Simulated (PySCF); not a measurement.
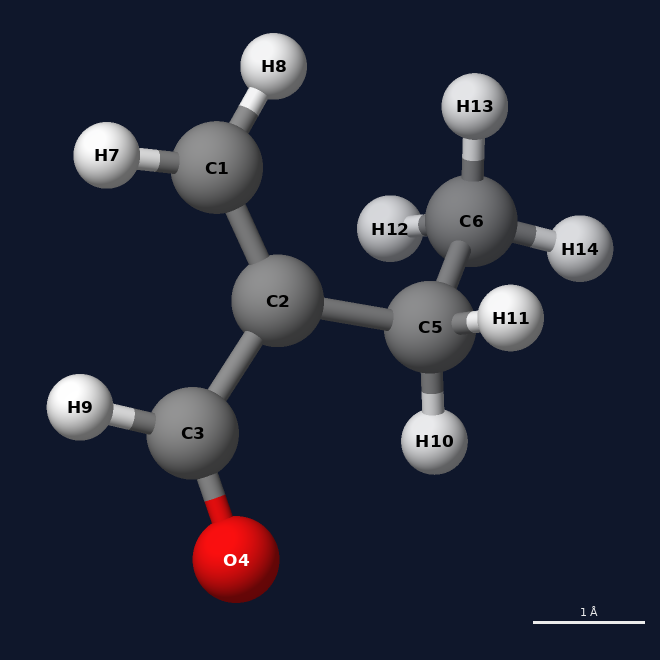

Atoms carry their numbers in the input. Geometry: an image of a reaction path computed with GFN2-xTB, not a minimum.

Question: What is the geometry at C3?

Answer: C3 has 3 neighbours (C2 at 1.47, O4 at 1.20, H9 at 1.11 Å); the arrangement is trigonal planar.

Question: How are the neighbours of atom 5 arranged?

Answer: C5 has 4 neighbours (C2 at 1.50, C6 at 1.53, H10 at 1.09, H11 at 1.09 Å); the arrangement is tetrahedral.

Question: Describe the coordination of atom 2.

Answer: C2 has 3 neighbours (C1 at 1.33, C3 at 1.47, C5 at 1.50 Å); the arrangement is trigonal planar.

Question: What is the geometry at C1?

Answer: C1 has 3 neighbours (C2 at 1.33, H7 at 1.08, H8 at 1.08 Å); the arrangement is trigonal planar.

Question: What is the dihedral angle C1–C2–C3–O4?

Answer: 177° in size, that is anti.

Cost: the PBE0/pcSseg-1 NMR shielding run behind this (14 atoms in its input) needed 35 s of wall time on one thread (processor not recorded).
